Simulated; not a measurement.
# Ta(100) film of 4 layers: lattice stability ahead of a resistivity run, part 2 of 3

Question: is the lattice of Ta(100) film of 4 layers stable, and if so, what are its coupling constant and resistivity?

DFT LDA, scalar-relativistic, plane waves, PAW.

So far: The starting structure; Rough relaxation.

### 3. Relaxation

The structure is brought to rest under this functional.

input.yaml reads:

```yaml
crystal:
  lattice:
    - [3.0313778914, 0.0, 0.0]
    - [0.0, 3.0313778914, 0.0]
    - [0.0, 0.0, 33.730000104]
  atoms:
    - { symbol: Ta, position: [0.0, 0.0, 0.1576730791] }
    - { symbol: Ta, position: [0.5, 0.5, 0.210455471] }
    - { symbol: Ta, position: [0.0, 0.0, 0.2628620491] }
    - { symbol: Ta, position: [0.5, 0.5, 0.315644441] }
  periodic: [true, true, false]
kpoints:
  mp_grid: { grid: [10, 10, 1] }
hamiltonian:
  xc: lda
scf:
  occupations: { method: gaussian, width: 0.1 }
output:
  forces: true
  stress: true
  eigenvalues: true
  write_density: true
  write_potential: true
  elf: true
  volumetric_format: npy
relax:
  adjacent_minimum: "off"
  f_tol: 0.005
  max_steps: 80
  cell: { stress_2d_tol: 0.02 }
```

Launch:

```bash
$ dft run input.yaml --threads 4 --pin off --max-ram 16384MiB --backend cpu --events-out ev --progress --plain --runs-dir out
```

Numbers of over 12 decimals in the logs are rounded to 6 here.

The program printed:

```text
[the first part of the log is left out]
  E_aug_tail   = 0.000581  (compensation charges beyond the density's cutoff)
  E_ewald      = 74622.867084
  E_core_change = 1.035611  (= ΣΔE_core)
  E_smearing   = -0.023441  (= −TS)
  E_closure    = -0.000000  (closes the sum)
  Σ components = -38726.430622   (vs F -38726.430622, Δ=0.00e0)
--- Forces (eV/Å), atoms counted from 1 ---
  atom   1  Ta     0.00000000     0.00000000     0.00051925
  atom   2  Ta    -0.00000000    -0.00000000    -0.00017954
  atom   3  Ta    -0.00000000    -0.00000000     0.00017954
  atom   4  Ta    -0.00000000     0.00000000    -0.00051925
  max |Σ_I F_I| component: 1.08e-19 eV/Å
--- 2D stress c σ (N/m, compression-positive) ---
        0.012339       0.000000       0.000000
        0.000000       0.012339       0.000000
        0.000000       0.000000       0.000000
  P = ½ c Tr σ = 0.0123 N/m
--- Band table (eV; the first three rows and the last of 21) ---
[...]
--- Relaxed structure (7 steps of the walk, 6 accepted, 1 SCFs on fresh bases) ---
[...]
cell:  # Å, volume = 320.9295 Å³
    - [3.084584, 0, 0.0]
    - [0, 3.084584, 0.0]
    - [0.0, 0.0, 33.730000104]
  atoms:
    - { symbol: Ta, position: [0, 0, 0.160922] }
    - { symbol: Ta, position: [0.5, 0.5, 0.211168] }
    - { symbol: Ta, position: [0, 0, 0.262150] }
    - { symbol: Ta, position: [0.5, 0.5, 0.312396] }
```

The job ended after 30 s (4 threads of Arm Neoverse V2, shared host; peak memory 0.71 GiB; 1.9 min of CPU time).

Step by step:

| step | energy less that of the first step (eV) | largest force component (eV/Å) | volume (Å³) |
| --- | --- | --- | --- |
| 1 | 0.0000 | 0.1683 | 309.95 |
| 2 | -0.0026 | 0.2384 | 313.20 |
| 3 | -0.0104 | 0.1634 | 316.81 |
| 4 | 0.0357 | 0.3270 | 335.50 |
| 5 | -0.0153 | 0.0820 | 320.77 |
| 6 | -0.0156 | 0.0130 | 320.99 |
| 7 | -0.0156 | 0.0004 | 320.93 |
| 8 | -0.0164 | 0.0005 | 320.93 |

The log counts 1 steps on a newly chosen plane-wave basis, not all of them marked here; energy and pressure can jump at such steps. Relaxation step 4 was tried and not accepted.

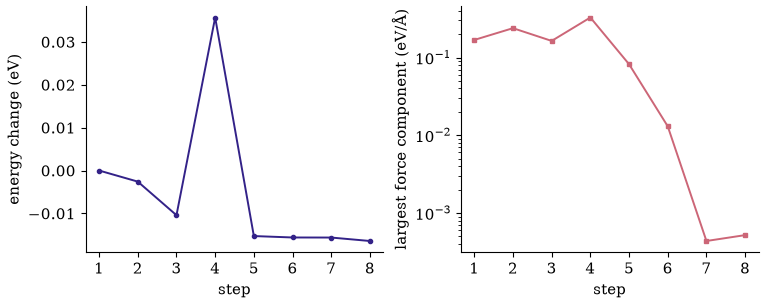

Energy and largest force along the relaxation.

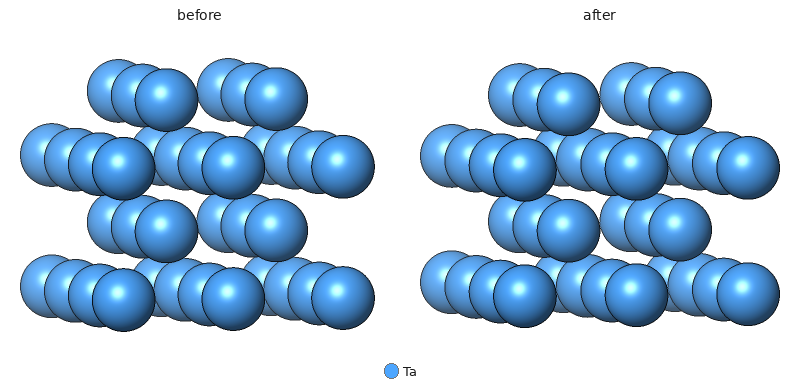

The structure before and after the relaxation, drawn at the same scale.

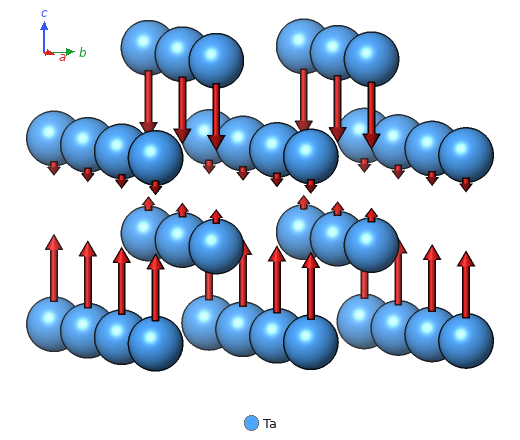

Displacements in the relaxation, exaggerated, measured against the changing cell; the longest in the cell stands for 0.11 Å. 3×2×1 cells are drawn. Some periodic images of atoms are drawn too.

| cell as run | before | after | change |
| --- | --- | --- | --- |
| a (Å) | 3.031 | 3.085 | +1.8 % |
| b (Å) | 3.031 | 3.085 | +1.8 % |

The atoms that moved most (Å, along periodic axes as changes of fractional coordinates times the final cell, across vacuum about the mean position):

| atom | dx | dy | dz | length |
| --- | --- | --- | --- | --- |
| Ta1 | 0.000 | 0.000 | 0.110 | 0.110 |
| Ta4 | 0.000 | 0.000 | -0.110 | 0.110 |
| Ta3 | 0.000 | 0.000 | -0.024 | 0.024 |
| Ta2 | 0.000 | 0.000 | 0.024 | 0.024 |

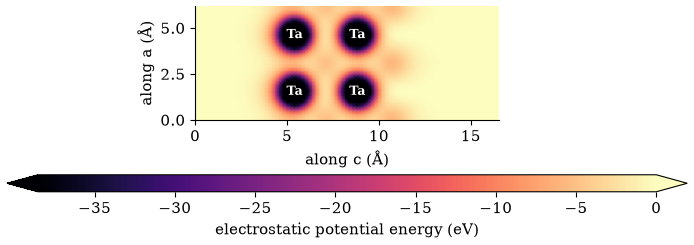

Electrostatic potential energy in the ca plane at fractional y = 0.000, with atoms of Ta within 0.2 Å of it. With pseudopotentials it is smooth inside the atoms' cores, unlike the true potential. The map starts off the cell's origin, so that atoms lie inside it. The far vacuum is left out of the map.

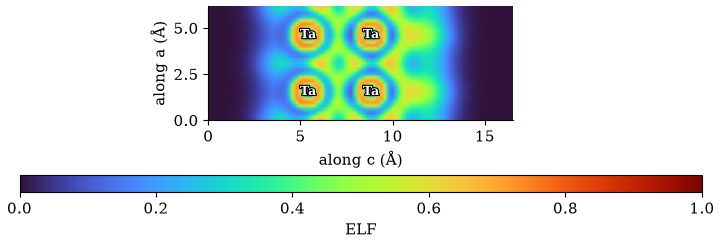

ELF in the ca plane at fractional y = 0.000, with atoms of Ta within 0.2 Å of it. It is the smooth field of the valence electrons, not physical close to the nuclei. The map starts off the cell's origin, so that atoms lie inside it. The far vacuum is left out of the map.

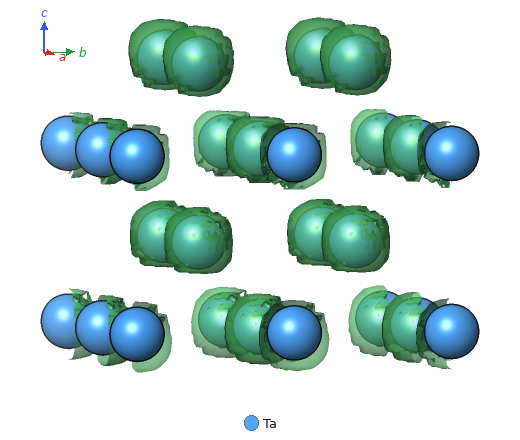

Surface of ELF = 0.67. 2×2×1 cells are drawn.

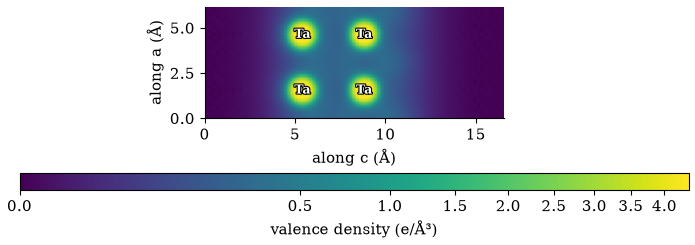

Valence density in the ca plane at fractional y = 0.000, with atoms of Ta within 0.2 Å of it. It is the smooth field of the valence electrons, not physical close to the nuclei. The map starts off the cell's origin, so that atoms lie inside it. The colour scale is stretched toward low values. The far vacuum is left out of the map.

The relaxation ends with a largest force component of 5.2e-4 eV/Å.

### 4. Relaxing tightly for phonons

Phonons are second derivatives about the minimum, so the remaining forces must be small: the thresholds are tightened.

input.yaml, the sections that differ from step 3:

```yaml
crystal:
  lattice:
    - [3.0845841066, 0.0, 0.0]
    - [0.0, 3.0845841066, 0.0]
    - [0.0, 0.0, 33.730000104]
  atoms:
    - { symbol: Ta, position: [0.0, 0.0, 0.1609219074] }
    - { symbol: Ta, position: [0.5, 0.5, 0.2111679392] }
    - { symbol: Ta, position: [0.0, 0.0, 0.2621495809] }
    - { symbol: Ta, position: [0.5, 0.5, 0.3123956127] }
  periodic: [true, true, false]
scf:
  occupations: { method: methfessel_paxton, width: 0.2 }
relax:
  adjacent_minimum: "off"
  f_tol: 0.001
  max_steps: 60
  cell: { stress_2d_tol: 0.002 }
# kpoints, hamiltonian, output: as in step 3
```

The program printed:

```text
[the first part of the log is left out]
  E_aug_tail   = 0.000582  (compensation charges beyond the density's cutoff)
  E_ewald      = 74582.678168
  E_core_change = 1.035611  (= ΣΔE_core)
  E_smearing   = 0.001871  (= −TS)
  E_closure    = -0.000000  (closes the sum)
  Σ components = -38726.418834   (vs F -38726.418834, Δ=0.00e0)
--- Forces (eV/Å), atoms counted from 1 ---
  atom   1  Ta    -0.00000000     0.00000000    -0.00004897
  atom   2  Ta    -0.00000000     0.00000000     0.00001145
  atom   3  Ta    -0.00000000     0.00000000    -0.00001145
  atom   4  Ta    -0.00000000     0.00000000     0.00004897
  max |Σ_I F_I| component: 3.20e-19 eV/Å
--- 2D stress c σ (N/m, compression-positive) ---
        0.000927      -0.000000       0.000000
       -0.000000       0.000927       0.000000
        0.000000       0.000000       0.000000
  P = ½ c Tr σ = 0.0009 N/m
--- Band table (eV; the first three rows and the last of 21) ---
[...]
--- Relaxed structure (4 steps of the walk, 3 accepted, 1 SCFs on fresh bases) ---
[...]
cell:  # Å, volume = 321.1975 Å³
    - [3.085872, 0, 0.0]
    - [0, 3.085872, 0.0]
    - [0.0, 0.0, 33.730000104]
  atoms:
    - { symbol: Ta, position: [0, 0, 0.161000] }
    - { symbol: Ta, position: [0.500000, 0.500000, 0.211173] }
    - { symbol: Ta, position: [0, 0, 0.262145] }
    - { symbol: Ta, position: [0.500000, 0.500000, 0.312318] }
```

The job ended after 21 s (4 threads; peak memory 0.7 GiB; 82 s of CPU time).

Little changed from the start: no atom moved by 0.005 Å and no cell edge by 0.1 %.

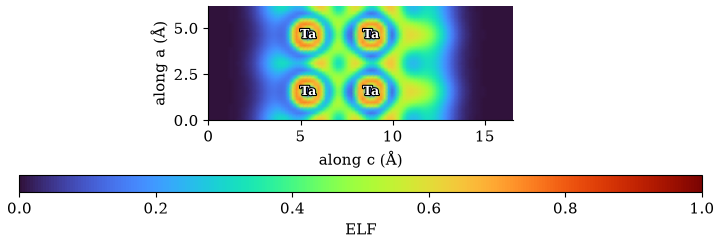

ELF in the ca plane at fractional y = 0.000, with atoms of Ta within 0.2 Å of it. It is the smooth field of the valence electrons, not physical close to the nuclei. The map starts off the cell's origin, so that atoms lie inside it. The far vacuum is left out of the map.

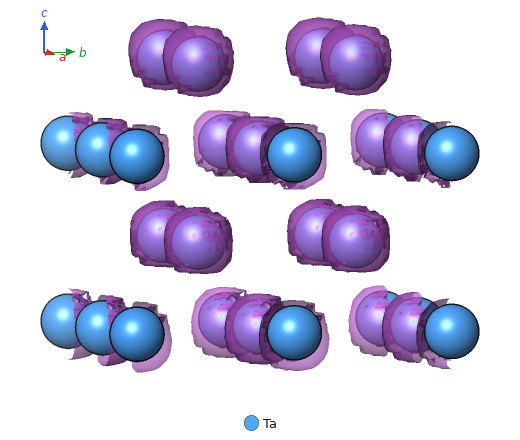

Surface of ELF = 0.67. 2×2×1 cells are drawn.

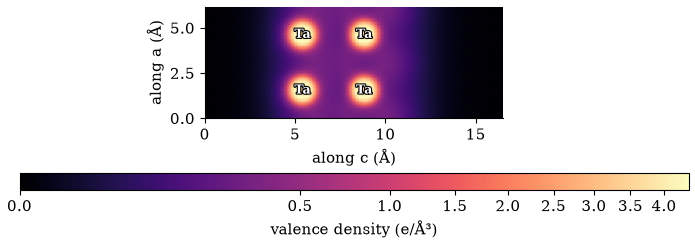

Valence density in the ca plane at fractional y = 0.000, with atoms of Ta within 0.2 Å of it. It is the smooth field of the valence electrons, not physical close to the nuclei. The map starts off the cell's origin, so that atoms lie inside it. The colour scale is stretched toward low values. The far vacuum is left out of the map.

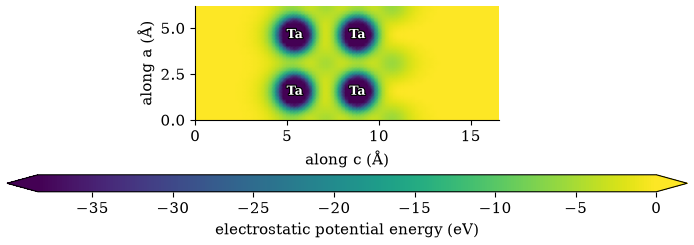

Electrostatic potential energy in the ca plane at fractional y = 0.000, with atoms of Ta within 0.2 Å of it. With pseudopotentials it is smooth inside the atoms' cores, unlike the true potential. The map starts off the cell's origin, so that atoms lie inside it. The far vacuum is left out of the map.

### 5. Lattice stability: q 2×2×1, k 6×6×1

Couplings are defined for a stable lattice alone, so phonons come first.

input.yaml reads:

```yaml
crystal:
  lattice:
    - [3.0858718258, 0.0, 0.0]
    - [0.0, 3.0858718258, 0.0]
    - [0.0, 0.0, 33.730000104]
  atoms:
    - { symbol: Ta, position: [0.0, 0.0, 0.1609998188] }
    - { symbol: Ta, position: [0.5, 0.5, 0.2111725911] }
    - { symbol: Ta, position: [0.0, 0.0, 0.262144929] }
    - { symbol: Ta, position: [0.5, 0.5, 0.3123177013] }
  periodic: [true, true, false]
kpoints:
  mp_grid: { grid: [6, 6, 1] }
hamiltonian:
  xc: lda
scf:
  occupations: { method: methfessel_paxton, width: 0.2 }
output:
  eigenvalues: true
phonons:
  method: dfpt
  qmesh: [2, 2, 1]
  temperatures: { t_max: 1000, t_step: 50 }
  qpath:
    path: [[0.0, 0.0, 0.0], [0.0, 0.5, 0.0], [0.5, 0.5, 0.0], [0.0, 0.0, 0.0]]
    npoints: 10
```

The program printed:

```text
Warning: crystal.symmetry: narrowed to the stabiliser of the run's FFT grids — unitary ops 16 → 8. A phonons.method: dfpt run fills in the rows of the dynamical matrix that it does not solve by its symmetry operations, which is exact only for operations that map its FFT grids onto themselves: filled in by any other, the frequencies could depend on the order in which like atoms are typed, or, by more than the grids' own error, on where the crystal sits among the grids' points. Excluded: 8 operations. The run can therefore solve more perturbations, solve them on more k-points, or both, and cost more. [rest of the remark cut]
[...]
Crystal: 4 atoms, lattice volume = 321.197 Å³
Basis set: ecut = 420 eV, 6313 PW (Γ), exchange–correlation on 48×48×480 points (8 copies of the dense FFT grid, shifted against one another)
Bands: 32, of which v1, the nominal top of the filled ones, is band 26 counted from 1 (25 counted from 0)
Symmetry: 16 space group operations
k-points: 10 of 36 (irreducible under 8 space group operations)
[...]
SCF iter   1: F=—  HF=-38726.531527 eV  |F-HF|=—  |Δ(HF+E_count)|=         —  Δρ=8.10e-3  dr2=1.83e0  ethr=1.77e-3  ⟨swp⟩=11.8  Hψ=2163  notcnv=0
[...]
SCF iter  12: F=-38726.404233 eV  HF=-38726.404233 eV  |F-HF|=2.91e-11  |Δ(HF+E_count)|=  4.51e-10  S|Δr|=    0.00e0  Δρ=2.95e-8  dr2=3.65e-12  ethr=1.00e-12  ⟨swp⟩=17.6  Hψ=2564  notcnv=0
SCF 1 converged in 12 iterations: F = -38726.404233 eV  dr2 = 3.65e-12
[...]
phonons: the bands overlap, so this run is a metal and interpolates without the dipole-dipole term. If the crystal is really an insulator or semiconductor, its LO-TO splitting is missing
NSCF: frozen V_eff on 10 k-points
WARN: eigensolver did not converge (k=0): 1 band(s) unlocked after 2 eigensolves, warm-restarted (20 sweeps on the last) at ethr=1.51e-12 eV (storage-precision floor; scheduled 1.00e-12 eV) (lowest unlocked band 31, counted from 0; max residual 1.41e-5 eV among the unlocked bands, 1.41e-5 eV over every band; other slots of this pass that fall short are told together in one closing line; warning suppressed until the next SCF loop or pass starts)
WARN: eigensolver did not converge in 3 slots of this pass, the one above among them; of largest residual over every band (k=1): 1 band(s) unlocked (lowest unlocked band 31, counted from 0; max residual 1.93e-2 eV among the unlocked bands, 1.93e-2 eV over every band); of lowest unlocked band (k=0): band 31
[...]
DFPT response loops at q = (0, 0, 0) (fractional): preconditioner auto → none (partly filled bands, converged f_vac=0.709); β = 0.50; Broyden in place of MSR1
[...]
SCF converged after 12 iterations
Stability not checked: this state was not tested for a lower state beside it, because cold or Methfessel-Paxton smearing, or corrected tetrahedra, fill the levels in a way that the test cannot read (fill_not_monotonic; see scf.lower_state_search)
Free energy (F): -38726.404233 eV
[...]
Internal energy: -38726.420131 eV  (E = F + TS)
E sigma→0 (E₀):  -38726.408207 eV
Entropy (-TS):   0.015898 eV (3.975 meV/atom)
Fermi energy:    -4.417906 eV
[...]
--- Band table (eV; the first three rows and the last of 10) ---
  k-point 0: bands = [... 22 lower, -5.2450, -4.8903, -4.5621, -4.2988, -4.2988, -3.5586, -3.5586, -2.8476, ... 2 higher]
  k-point 1: bands = [... 22 lower, -5.4772, -5.0111, -4.7507, -4.4592, -4.3633, -3.7886, -3.5030, -3.1629, ... 2 higher]
  k-point 2: bands = [... 22 lower, -5.2641, -5.2536, -5.2211, -5.0990, -4.5684, -3.7460, -3.6630, -3.2006, ... 2 higher]
  k-point 9: bands = [... 22 lower, -6.4179, -6.4179, -4.6019, -4.6019, -1.9901, -1.9901, -1.5787, -1.5787, ... 2 higher]
--- Phonons (Γ-DFPT): 8 representative perturbations + reference (Σ response iterations 36) ---
  ASR residual: 9.691e-5 → 0.000e0 eV/Å²; symmetrization residual: 3.605e-5 eV/Å²
  The last average, over the group as it would stand without the narrowing to the FFT grids, took up to 6.478e-6 eV/Å² of the zone centre's force constants
  ASR residual per site (eV/Å²): 8.38e-5 7.93e-5 7.42e-5 9.69e-5
  Γ frequencies (cm⁻¹): -22.64 -22.64 0.00 0.00 0.00 61.33 61.33 88.66 140.85 149.81 149.81 219.42
--- Phonons (arbitrary-q DFPT): 3 irreducible q on the 2×2×1 mesh ---
  q = [0.0000, 0.0000, 0.0000] (star 1, of the zone-centre solve; hermiticity 4.21e-6, symmetrization 3.47e-13, taken by the last average 3.78e-7): -22.64 -22.64 -0.00 0.00 0.00 61.33 61.33 88.66 140.85 149.81 149.81 219.42
  q = [0.0000, -0.5000, 0.0000] (star 2, 12 solved perturbations on 16 of 36 k-point pairs; hermiticity 2.62e-6, symmetrization 4.53e-9, taken by the last average 5.72e-7): 9.79 9.79 23.01 23.01 86.94 86.94 115.50 115.50 130.86 130.86 202.45 202.45
  q = [-0.5000, -0.5000, 0.0000] (star 1, 8 solved perturbations in 104 linear systems a pass and spin channel, the states on 16 of 36 k-point pairs; hermiticity 8.44e-6, symmetrization 6.08e-9, taken by the last average 3.63e-7): 50.16 50.16 59.33 59.33 120.83 120.83 159.86 159.86 161.20 161.20 201.30 201.30
  sum rule: each row above includes the acoustic sum rule's correction from the zone centre's row sums; it moved no ω² by more than (0.38 cm⁻¹)²
  mesh force constants: q→R imaginary residual 1.24e-17; ASR residual 9.691e-5 → 0.000e0 eV/Å²; symmetrization residual 5.329e-15 eV/Å²
  interpolated dispersion: 31 rows × 12 modes
  density of states and harmonic sums: on the 20×20×1 q-mesh, interpolated from the force constants of a 2×2×1 supercell (no non-analytic term)
  largest difference from the sums on the solved wave vectors: F 3.11e-2 eV, S 7.57e-5 and C_V 4.46e-5 eV/K
  zero-point energy: 0.075116 eV/cell   skipped modes (ω ≤ 0): 52, of them read as no rigid motion or as one in doubt: 49 (7.250e-1 modes/cell left out, lowest -51.13 cm⁻¹)   left out of the sums: 6.10e-2 of the cell's modes: C_V's classical limit lies that fraction below 3 k_B per atom; for a crystal, a wire or a layer, F and S can be off by more, and a phonons.interpolated_qmesh denser along its periods is the remedy for the sampling
```

Run time: 2.1 min. Hardware: 4 threads; peak memory 1 GiB.

In the SCF lines HF is the Harris–Foulkes energy and dr2 the Hartree energy of the density residual, in eV; the loop may stop once dr2 is under the threshold and the program's other checks hold. Hψ counts applications of the Hamiltonian.

This step gave:

| Property | Result |
| --- | --- |
| share of imaginary modes in the plain interpolation between solved wavevectors | 0.0605 |
| highest frequency, solved or plainly interpolated | 219.4 cm⁻¹ |

Solved on the 2×2×1 mesh alone; all other wavevectors are interpolated. Phonon branches along the path, in cm⁻¹:

| point | branch 1 | branch 2 | branch 3 | branch 4 | branch 9 | branch 10 | branch 11 | branch 12 |
| --- | --- | --- | --- | --- | --- | --- | --- | --- |
| Γ | -23 | -23 | 0 | 0 | 141 | 150 | 150 | 219 |
| X | 10 | 10 | 23 | 23 | 131 | 131 | 202 | 202 |
| M | 50 | 50 | 59 | 59 | 161 | 161 | 201 | 201 |
| Γ | -23 | -23 | 0 | 0 | 141 | 150 | 150 | 219 |

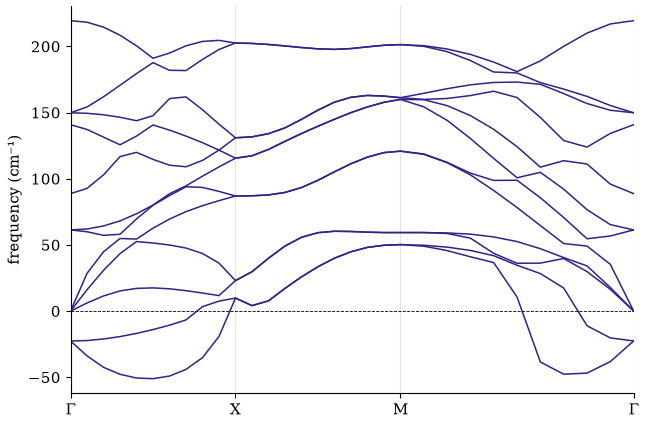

Phonon branches along the path.

Among the solved wavevectors the lowest mode, translations apart, is -22.6 cm⁻¹, imaginary.

(Continued in part 3 of 3.)

[Logs are printed without paths, hosts, clocks, repeated set-up lines and the standing remarks that a program may print on its own settings, such as how far it seeks lower states.]

[Hosts, paths, dates, database ids (printed as entryN), source tags and the programs' standing remarks are cut or masked in the printed files.]
